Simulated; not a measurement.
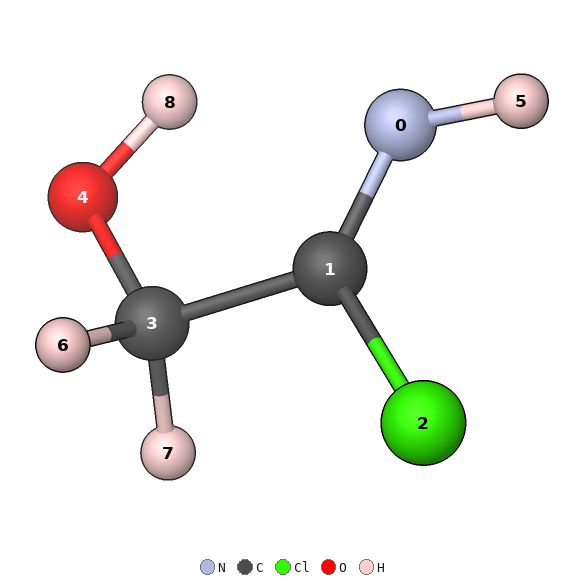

The picture shows the input geometry. Atoms are numbered from 0, in the order of the input.

The calculation was set up as follows.

```yaml
crystal:
  periodic: [false, false, false]
  atoms:
    - {symbol: N, position_ang: [0.762339, 1.255120, 0.194067]}
    - {symbol: C, position_ang: [0.668604, 0.017348, 0.059657]}
    - {symbol: Cl, position_ang: [2.016491, -1.097016, 0.067600]}
    - {symbol: C, position_ang: [-0.660077, -0.646664, -0.127545]}
    - {symbol: O, position_ang: [-1.701179, 0.274330, -0.127209]}
    - {symbol: H, position_ang: [1.709627, 1.598939, 0.314652]}
    - {symbol: H, position_ang: [-0.783883, -1.385779, 0.675746]}
    - {symbol: H, position_ang: [-0.626866, -1.207604, -1.071551]}
    - {symbol: H, position_ang: [-1.296557, 1.145227, -0.002417]}
basis:
  gaussian: {orbitals: "6-31G*"}
hamiltonian: {xc: {name: PBE}}
correlation: {method: rpa}
md: {timestep: 2 fs, n_steps: 20, ensemble: nvt_langevin, temperature: 700, initial_velocities: maxwell_boltzmann, friction: 0.01, seed: 342}
```

Command:

```sh
dft run in.yaml --threads 2 --pin off --events-out ev --progress --plain --max-ram 4352MiB
```

Result:

```
Error: forces are implemented only for Hartree–Fock and Kohn–Sham states of molecules, for MP2, coupled cluster and FCI on these and for active spaces without a correction or with SC-NEVPT2: ask for no forces
```

The input was rejected before any iteration.

The run behind this (9 atoms in its input) lasted 0.05 s of wall time on 2 threads of Arm Neoverse V2. The host was shared with other jobs. The program was a development build.
